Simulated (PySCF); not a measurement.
C$_{4}$H$_{9}$B (BMe2(vinyl))

Input file:

```
{"job": {"kind": "nmr", "xc": "PBE0", "basis": "pcSseg-1"}, "charge": 0, "multiplicity": 1}
B      0.284118     0.165725     0.055401
C      1.822302     0.357175     0.331766
H      2.016135    -0.047634     1.344643
H      2.169063     1.401166     0.330547
H      2.454841    -0.239142    -0.346093
C     -0.680693     1.403652     0.162762
H     -0.481676     1.967213     1.090489
H     -1.758287     1.194538     0.102987
H     -0.426892     2.102945    -0.655505
C     -0.230768    -1.269879    -0.297566
C     -1.520776    -1.578180    -0.504676
H      0.495723    -2.090072    -0.385050
H     -2.307571    -0.818785    -0.435417
H     -1.854949    -2.592544    -0.751059
```

Launched as:

```sh
OMP_NUM_THREADS=1 python probes_run.py task.json out
```

Geometry: PBE0-D3(BJ)/def2-SVP.

These are results of PBE0/pcSseg-1, SCF density, gas phase, non-relativistic in PySCF, not measurements.

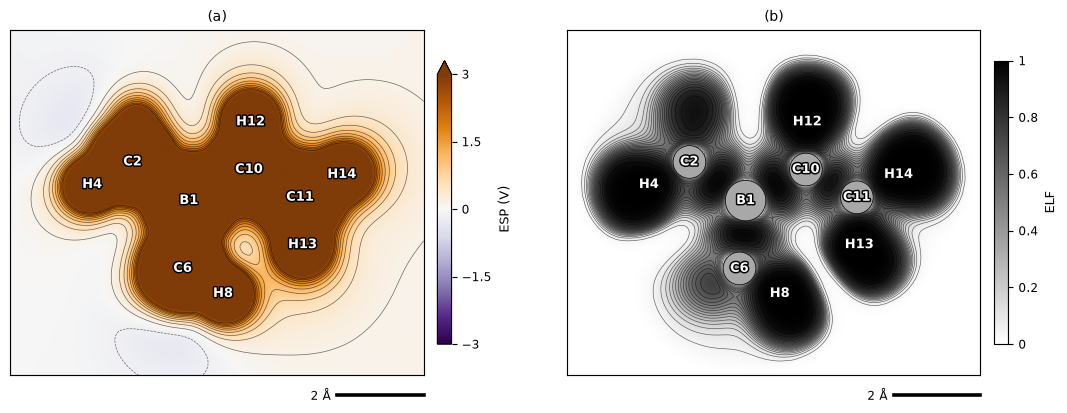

Figure 1. (a) molecular electrostatic potential; (b) electron localisation function on the plane of atoms B1, C10 and C11. Grey discs cover the atomic cores in the ELF map.

**Describe what can be read from this map.**

- Atoms in the plane: B, C and H.
- C–C (1.34 Å): the ELF peaks at about 0.95 between the atoms (a multiple bond).
- C–B (1.57 Å): the ELF peaks at about 1 between the atoms; a covalent bond.
- C–H (1.10 Å): the ELF climbs to about 1 towards the hydrogen, as it does in any bond to H; a covalent bond by its length.
- In this plane, outside the dense part of the molecule, the potential is most negative (−0.3 V) near C2.

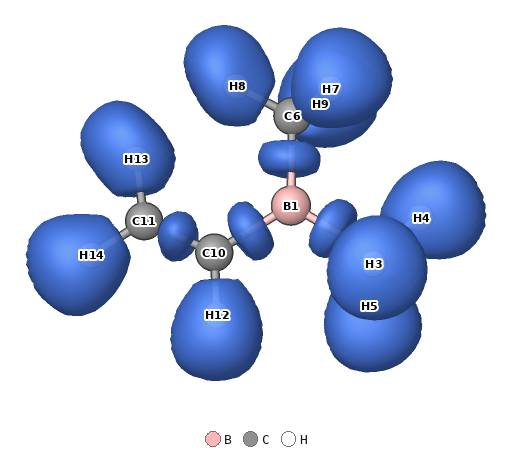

Figure 2. Isosurface of the electron localisation function at 0.8 (blue), seen across its widest extent. Only the valence region is drawn (cores and ρ < 0.01 e/Å³ removed).

**What do the ELF domains correspond to?**

The ELF exceeds this value in three regions between bonded B–C atoms (shared pairs), one region between bonded C–C atoms (shared pairs) and nine regions around hydrogen nuclei.

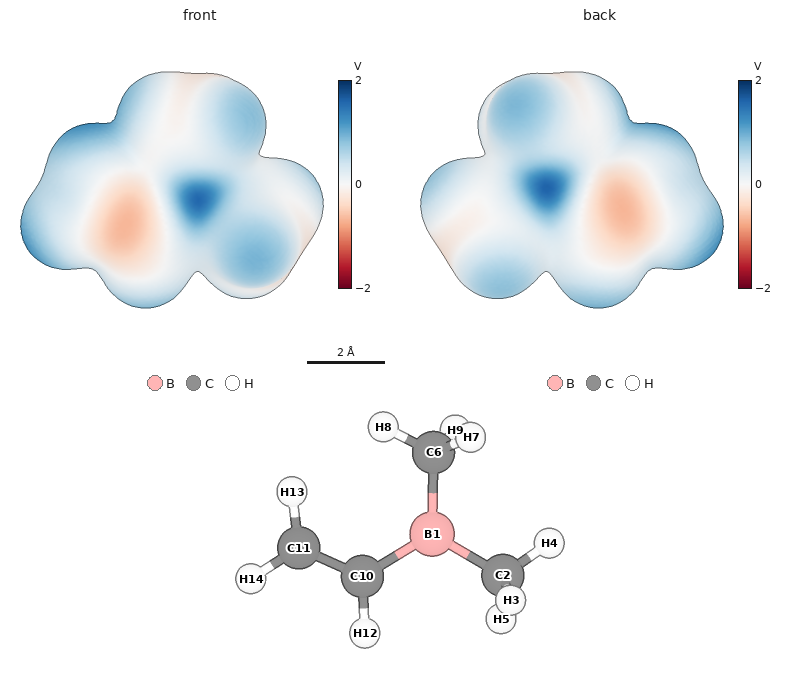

Figure 3. The molecular electrostatic potential painted on the density surface at 0.004 e/bohr³, seen from the front and from behind; red is negative and blue positive. The bare structure is drawn below in the same view.

**Where is the surface potential most negative and most positive?**

The most negative region (about −0.7 V, or −16 kcal/mol for a unit charge) lies over the π face of C10 and C11, the most positive (about +1.5 V, or +35 kcal/mol for a unit charge) over B1.

**What dipole moment does the calculation give?**

Its dipole moment is 0.38 D.

Cost: the PBE0/pcSseg-1 NMR shielding run behind this (14 atoms in its input) took 21 s of wall time on one thread of Intel Xeon at 2.7 GHz, with a peak memory of 0.66 GiB. The host was shared with other jobs.
